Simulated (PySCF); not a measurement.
## Electronic structure of C₇H₄FN (charge +1, doublet) in real space

The calculation's input:

```
{"job": {"kind": "sp", "xc": "wB97X", "basis": "ma-def2-TZVP", "d3": "d3bj", "grid": 2}, "charge": 1, "multiplicity": 2}
N      3.618011    -0.478167     0.052135
C      2.459566    -0.326104     0.046067
C      1.066281    -0.143397     0.024472
C      0.202684    -1.289102     0.037615
C     -1.152694    -1.110769     0.004132
C     -1.656638     0.217740    -0.041874
F     -2.929399     0.386511    -0.079501
C     -0.822432     1.369089    -0.048912
C      0.532592     1.187691    -0.015437
H      0.639855    -2.289422     0.072334
H     -1.857199    -1.945918     0.010573
H     -1.283584     2.359110    -0.081779
H      1.216469     2.039322    -0.020697
```

Launched as:

```sh
OMP_NUM_THREADS=1 python redox_run.py task.json out
```

Geometry: PBE0-D3(BJ)/def2-SVP.

The calculation used DFT single point, gas phase, functional wB97X (PySCF 2.14.0, density-fitted response routines).

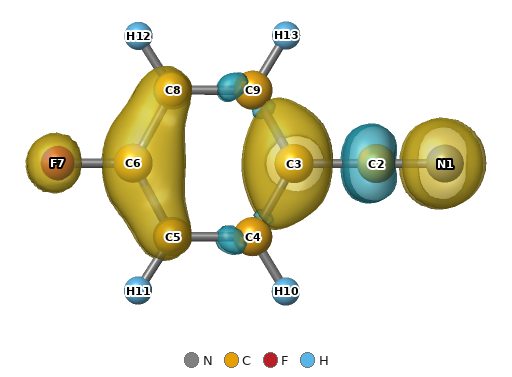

Figure 1. Isosurfaces of the spin density (α minus β) at +0.02 (yellow) and −0.02 e/Å³ (cyan), seen across its widest extent.

### Where is the unpaired spin?

The unpaired spin (1 electron) lies mostly on C3 (about 0.3), N1 (about 0.3), C6 (about 0.2), F7 (about 0.1), C5 (about 0.1) and C8 (about 0.1), in electrons by Hirshfeld's partition.

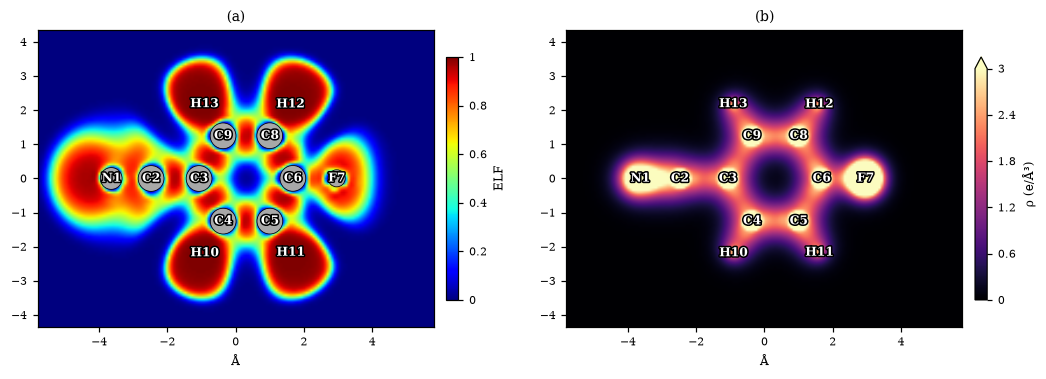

Figure 2. (a) ELF; (b) electron density on the molecular plane. Grey discs cover the atomic cores in the ELF map.

### Read the bonding off the picture.

- Atoms in the plane: N, C, F and H.
- C–N (1.17 Å): ρ is about 3.6 e/Å³ halfway; the ELF peaks at about 0.85 between the atoms; a multiple bond.
- C–F (1.28 Å): ρ is about 2.7 e/Å³ halfway; the ELF peaks at about 0.85 between the atoms, as expected for a shared but strongly polarised pair.
- C–C (1.37 Å): ρ is about 2.2 e/Å³ halfway; the ELF peaks at about 0.95 between the atoms, as expected for localised, covalent bonding.
- C–H (1.09 Å): the density is about 2.1 e/Å³ at the midpoint; the ELF climbs to about 1 towards the hydrogen, as it does in any bond to H (a covalent bond by its length).
- C–C (1.42 Å): ρ at the midpoint is about 2.1 e/Å³; the ELF peaks at about 0.95 between the atoms, as expected for a covalent bond.
- The ELF also peaks beside N1 and F7, away from the bonds: non-bonding electrons, paired or unpaired.

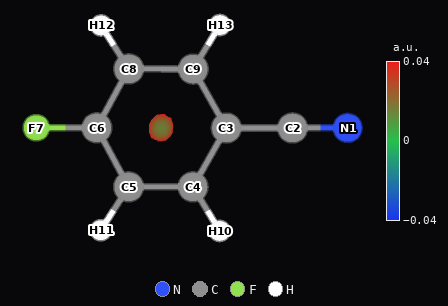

Figure 3. Non-covalent interaction (NCI) plot: the surface where the reduced density gradient is 0.6, for densities under 0.05 a.u., coloured by sign(λ₂)ρ; seen across its widest extent.

### Which non-covalent interactions does the plot reveal?

Inside the ring or cage of C3, C4, C5, C6, C8 and C9: steric crowding (red).

The PySCF run behind this (13 atoms in its input) needed 79 s of wall time on one thread of AMD EPYC 7R43, with a peak memory of 1.8 GiB. The host was shared with other jobs, which can slow a run.
